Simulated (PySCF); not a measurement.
# C4H4BClO: the cost of one run

The runs use PySCF 2.14.0, with density-fitted response routines of our own; the level of theory stands in each step. All values are computed, except where a source is named. Atoms are numbered from 0 throughout.

## 1. Starting geometry

11 atoms, charge 0, multiplicity 1; geometry from: PBE0-D3(BJ)/def2-SVP.

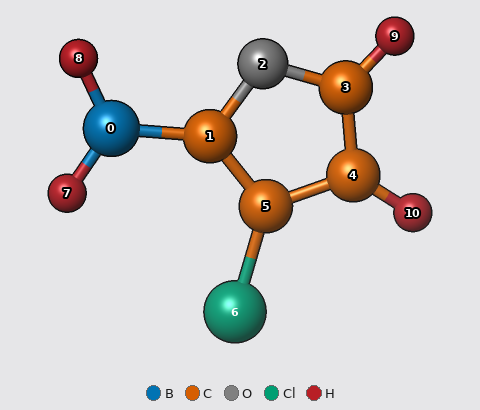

The starting geometry (boron blue, carbon orange, oxygen grey, chlorine teal, hydrogen red), atoms numbered; sticks join atoms by distance.

## 2. Core holes by ΔSCF: SCAN, X2C

The job: settings as JSON, then the geometry in Å.

```
{"job": {"kind": "xps"}, "charge": 0, "multiplicity": 1}
B      1.996310    -0.620291    -0.405776
C      0.557682    -0.257270    -0.112377
O     -0.397788    -1.238846     0.035737
C     -1.567266    -0.669048     0.284903
C     -1.468434     0.698422     0.316526
C     -0.101381     0.956791     0.062315
Cl     0.607863     2.503739    -0.015810
H      2.806682     0.263734    -0.524740
H      2.314392    -1.778250    -0.513741
H     -2.415531    -1.337040     0.425167
H     -2.258935     1.421623     0.497385
```

With the program's defaults for keys left out, this is: delta-SCF UKS SCAN, pcX-2 on the ionised atom, pcseg-1 elsewhere, spin-free X2C.

Started as:

```
OMP_NUM_THREADS=1 python probes_run.py task.json out
```

This one command runs all jobs of the session in turn.

Q: Estimate the wall time and peak memory of this first job on 1 thread of Arm Neoverse V1, shared host.

About 54 s, with a peak of 0.6 GiB.
